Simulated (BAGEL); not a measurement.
**FCI/STO-3G (density fitting with qzvpp-jkfit) run of SiH3Cl (SiClH3)**

Aim: the vertical ionisation energy of SiH3Cl (SiClH3) at FCI/STO-3G (density fitting with qzvpp-jkfit), from 2 runs. 

The results are computed with BAGEL 1.2.2.

1 further run of the same task is left out (it didn't finish).

## (1) Starting point

The species is SiH3Cl (5 atoms), meant as a singlet with charge 0. SMILES: `[H][Si]([H])([H])Cl`. The shape is that of a GFN2-xTB optimisation.

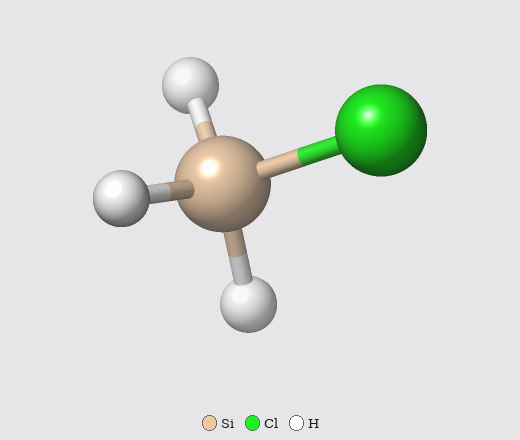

Viewed from a chosen angle; silicon light orange, chlorine green, hydrogen white.

## (2) The energy at FCI/STO-3G (density fitting with qzvpp-jkfit)

File job.json:

```json
{ "bagel" : [

{
  "title" : "molecule",
  "basis" : "sto-3g",
  "df_basis" : "qzvpp-jkfit",
  "angstrom" : "true",
  "geometry" : [
    { "atom" : "Si", "xyz" : [    0.000290,    0.001940,   -0.129410 ] },
    { "atom" : "Cl", "xyz" : [    0.010690,   -0.020840,    1.880630 ] },
    { "atom" : "H", "xyz" : [    1.382330,    0.011210,   -0.594910 ] },
    { "atom" : "H", "xyz" : [   -0.700750,    1.203700,   -0.566480 ] },
    { "atom" : "H", "xyz" : [   -0.692550,   -1.196020,   -0.589840 ] }
  ]
},
{ "title" : "hf" },
{ "title" : "fci", "nstate" : 1, "ncore" : 10 }

]}
```

Launch:

```
$ BAGEL_NUM_THREADS=1 BAGEL job.json > job.out
```

Log:

```text
* using 1 threads per process

  ===============================================================
  ===============================================================

  *** Geometry ***

  { "atom" : "Si", "xyz" : [      0.000548,      0.003666,     -0.244549 ] },
  { "atom" : "Cl", "xyz" : [      0.020201,     -0.039382,      3.553876 ] },
  { "atom" : "H", "xyz" : [      2.612225,      0.021184,     -1.124217 ] },
  { "atom" : "H", "xyz" : [     -1.324226,      2.274663,     -1.070492 ] },
  { "atom" : "H", "xyz" : [     -1.308730,     -2.260150,     -1.114636 ] },

  Number of auxiliary basis functions:      310

  Since a DF basis is specified, we compute 2- and 3-index integrals:
    o Being stored without compression. Storage requirement is 0.001 GB

  Number of basis functions:       21
  Number of electrons      :       34

    * METHOD: MOLECULE                             0.05

  *** RHF ***

  === Nuclear Repulsion ===
    88.0988482975

      * DIIS with orbital gradients will be used.

  === RHF iteration (sto-3g) ===
      0       -741.94465657          0.01058982           0.00
      1       -741.97278391          0.00162394           0.00
      2       -741.97340783          0.00037753           0.00
      3       -741.97345684          0.00003747           0.00
      4       -741.97345741          0.00000465           0.00
      5       -741.97345742          0.00000033           0.00
      6       -741.97345742          0.00000004           0.00
      7       -741.97345742          0.00000000           0.00
    * SCF iteration converged.

    * Permanent dipole moment:
           (    0.002947,    -0.013611,     1.086147) a.u.

    * METHOD: HF                                   0.07

  ---------------------------
        FCI calculation
  ---------------------------

  Performs exactly the same way as Knowles & Handy 1984 CPL

  o alpha-beta strings
      length:           660
  o size of the space
      determinant space:  108900
      spin-adapted space: 32670

  o single displacement lists (alpha)
      length:         11550
  o single displacement lists (beta)
      length:         11550

     guess   0:   closed 1111111....          open ...........

  === FCI iteration ===

      0  0      -741.97345742     8.99e-04      0.10
      1  0      -742.03294001     2.91e-04      0.10
      2  0      -742.03695415     1.05e-04      0.10
      3  0      -742.03740327     3.40e-05      0.10
      4  0      -742.03744307     1.16e-05      0.10
      5  0      -742.03744713     3.71e-06      0.10
      6  0      -742.03744752     1.14e-06      0.10
      7  0      -742.03744755     3.38e-07      0.10
      8  0      -742.03744755     1.02e-07      0.10
      9  0      -742.03744755     2.98e-08      0.10
     10  0      -742.03744755     1.02e-08      0.10
     11  0      -742.03744755     3.12e-09      0.10
     12  0      -742.03744755     9.29e-10      0.10
     13  0      -742.03744755     2.71e-10      0.10
     14  0 *    -742.03744755     8.87e-11      0.09

     * ci vector, state   0, <S^2> = -0.0000
       2222222....     0.9760454124
       2222.222...    -0.0663409130
       222.222..2.    -0.0520681451
       22.2222...2    -0.0519440009

    * METHOD: FCI                                  1.48

  ===============================================================
```

Run time: 1.7 s. Hardware: 1 thread of Arm Neoverse V2, shared host; peak memory 0.18 GiB.

## (3) The doublet cation

File input.json:

```json
{ "bagel": [

{
  "title": "molecule",
  "basis": "sto-3g",
  "df_basis": "qzvpp-jkfit",
  "angstrom": "true",
  "geometry": [
    { "atom": "Si", "xyz": [       0.000290,       0.001940,      -0.129410 ] },
    { "atom": "Cl", "xyz": [       0.010690,      -0.020840,       1.880630 ] },
    { "atom": "H", "xyz": [       1.382330,       0.011210,      -0.594910 ] },
    { "atom": "H", "xyz": [      -0.700750,       1.203700,      -0.566480 ] },
    { "atom": "H", "xyz": [      -0.692550,      -1.196020,      -0.589840 ] }
  ]
},

{
  "title": "hf",
  "charge": 2
},

{
  "title": "fci",
  "nstate": 1,
  "charge": 1,
  "ncore": 10,
  "nspin": 1
}

]}
```

Launch:

```
$ BAGEL_NUM_THREADS=1 BAGEL input.json > input.out
```

Log:

```text
* using 1 threads per process

  ===============================================================
  ===============================================================

  *** Geometry ***

  { "atom" : "Si", "xyz" : [      0.000548,      0.003666,     -0.244549 ] },
  { "atom" : "Cl", "xyz" : [      0.020201,     -0.039382,      3.553876 ] },
  { "atom" : "H", "xyz" : [      2.612225,      0.021184,     -1.124217 ] },
  { "atom" : "H", "xyz" : [     -1.324226,      2.274663,     -1.070492 ] },
  { "atom" : "H", "xyz" : [     -1.308730,     -2.260150,     -1.114636 ] },

  Number of auxiliary basis functions:      310

  Since a DF basis is specified, we compute 2- and 3-index integrals:
    o Being stored without compression. Storage requirement is 0.001 GB

  Number of basis functions:       21
  Number of electrons      :       34

    * METHOD: MOLECULE                             0.05

  *** RHF ***

  === Nuclear Repulsion ===
    88.0988482975

      * DIIS with orbital gradients will be used.

  === RHF iteration (sto-3g) ===
      0       -740.66412775          0.02934277           0.00
      1       -740.73689783          0.02756923           0.00
      2       -740.86114769          0.00315392           0.00
      3       -740.86491277          0.00155955           0.00
      4       -740.86624629          0.00035532           0.00
      5       -740.86632165          0.00016796           0.00
      6       -740.86634669          0.00016234           0.00
      7       -740.86638627          0.00016146           0.00
      8       -740.86641757          0.00016120           0.00
      9       -740.86644704          0.00016162           0.00
     10       -740.86632474          0.00015775           0.00
     11       -740.86574441          0.00046122           0.00
     12       -740.86566983          0.00065158           0.00
     13       -740.86583687          0.00022214           0.00
     14       -740.86574547          0.00030973           0.00
     15       -740.86578577          0.00012605           0.00
     16       -740.86576327          0.00010729           0.00
     17       -740.86576730          0.00000908           0.00
     18       -740.86576704          0.00000511           0.00
     19       -740.86576703          0.00000106           0.00
     20       -740.86576703          0.00000052           0.00
     21       -740.86576703          0.00000038           0.00
     22       -740.86576703          0.00000016           0.00
     23       -740.86576703          0.00000012           0.00
     24       -740.86576703          0.00000012           0.00
     25       -740.86576703          0.00000011           0.00
     26       -740.86576703          0.00000010           0.00
     27       -740.86576703          0.00000009           0.00
     28       -740.86576703          0.00000007           0.00
     29       -740.86576703          0.00000006           0.00
     30       -740.86576703          0.00000004           0.00
     31       -740.86576703          0.00000002           0.00
     32       -740.86576703          0.00000001           0.00
     33       -740.86576703          0.00000001           0.00
    * SCF iteration converged.

    * Permanent dipole moment:
           (    0.546256,    -0.015654,     1.575530) a.u.

    * METHOD: HF                                   0.15

  ---------------------------
        FCI calculation
  ---------------------------

  Performs exactly the same way as Knowles & Handy 1984 CPL

  o alpha-beta strings
      length:           792
  o size of the space
      determinant space:  152460
      spin-adapted space: 76230

  o single displacement lists (alpha)
      length:         11550
  o single displacement lists (beta)
      length:         16632

     guess   0:   closed 111111.....          open ......1....

  === FCI iteration ===

      0  0      -741.59111922     8.34e-04      0.13
      1  0      -741.67364754     4.18e-04      0.13
      2  0      -741.69108335     1.43e-04      0.13
      3  0      -741.69249304     4.70e-05      0.13
      4  0      -741.69262365     1.48e-05      0.13
      5  0      -741.69263528     4.79e-06      0.13
      6  0      -741.69263646     1.55e-06      0.13
      7  0      -741.69263659     5.66e-07      0.13
      8  0      -741.69263661     2.85e-07      0.13
      9  0      -741.69263662     2.71e-07      0.13
     10  0      -741.69263664     5.59e-07      0.13
     11  0      -741.69263674     1.19e-06      0.13
     12  0      -741.69263709     1.97e-06      0.14
     13  0      -741.69263776     2.22e-06      0.13
     14  0      -741.69263860     2.54e-06      0.14
     15  0      -741.69263952     2.52e-06      0.13
     16  0      -741.69264001     1.40e-06      0.14
     17  0      -741.69264011     5.29e-07      0.14
     18  0      -741.69264013     1.92e-07      0.14
     19  0      -741.69264013     7.43e-08      0.14
    ** throwing out 1 trial vectors **
     20  0      -741.69264013     2.79e-08      0.14
    ** throwing out 1 trial vectors **
     21  0      -741.69264013     9.62e-09      0.14
    ** throwing out 1 trial vectors **
     22  0      -741.69264013     3.66e-09      0.14
    ** throwing out 1 trial vectors **
     23  0      -741.69264013     1.64e-09      0.14
    ** throwing out 1 trial vectors **
     24  0      -741.69264013     9.22e-10      0.14
    ** throwing out 1 trial vectors **
     25  0      -741.69264013     4.87e-10      0.14
    ** throwing out 1 trial vectors **
     26  0      -741.69264013     2.05e-10      0.14
    ** throwing out 1 trial vectors **
     27  0 *    -741.69264013     7.41e-11      0.13

     * ci vector, state   0, <S^2> = 0.7500
       222222a....    -0.9159825330
       2222a22....     0.2709915720
       22a2222....     0.1005474344
       22222a2....     0.0940968105
       22222.a...2    -0.0791470271
       222ba22a...     0.0590125541

    * METHOD: FCI                                  3.82

  ===============================================================
```

Run time: 4.2 s. Hardware: 1 thread of Arm Neoverse V2, shared host; peak memory 0.25 GiB.

## (4) Summary of results

Level: FCI/STO-3G (density fitting with qzvpp-jkfit), 10 core orbitals frozen.

| quantity | value |
| --- | --- |
| singlet SiH3Cl: total energy | -742.03745 Eh |
| doublet cation: total energy | -741.69264 Eh |
| vertical ionisation energy (to the doublet cation) | 9.383 eV |

What this shows: Removing an electron at fixed nuclei costs 9.38 eV (905 kJ/mol). In a minimal basis such a difference can be off by several eV, whatever the method.
